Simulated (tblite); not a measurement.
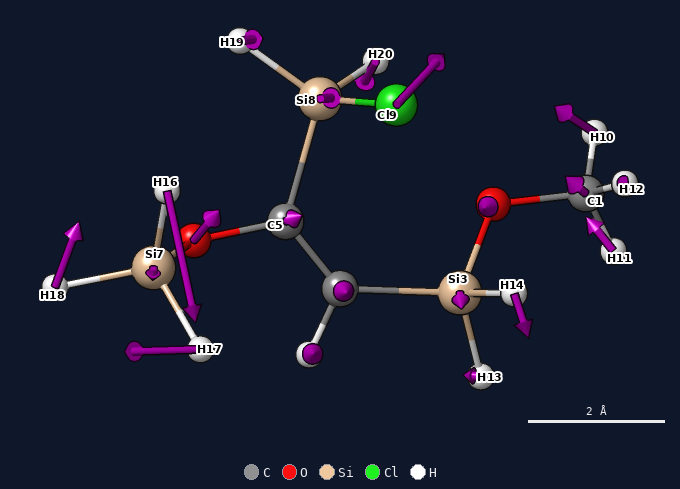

A relaxation of C3H11ClO2Si3. The starting structure is drawn; purple arrows show the displacements, at their true length. The two geometries are superimposed by the best rigid fit.

Style: ball-and-stick. Shown from a free direction.

These are results of tblite 0.8.0, GFN2-xTB geometry optimisation, gas phase, not measurements. 

Question: What did the optimiser do to the structure, and how much energy did it gain?

Answer: The energy falls by 48.5 kJ/mol in 224 geometry steps. The largest move after the best rigid fit is that of an H atom, 2.02 Å. By element the largest moves are H 2.02 Å, Cl 1.55 Å, O 0.89 Å, Si 0.62 Å, C 0.57 Å. Among the contacts that change: O–Si 1.679 → 1.625 Å, C–Si 1.818 → 1.862 Å, Cl–Si 2.052 → 2.012 Å, C–O 1.397 → 1.359 Å. Among the angles between lasting bonds that change: C–O–Si 120.4° → 134.2°, O–Si–C 112.6° → 101.2°, O–Si–H 109.2° → 98.9°. Among other motions, groups turn about C–O by about 90°, C–Si by about 40°. Cost: 4.8 s on 1 thread of Arm Neoverse N1, on a shared host.
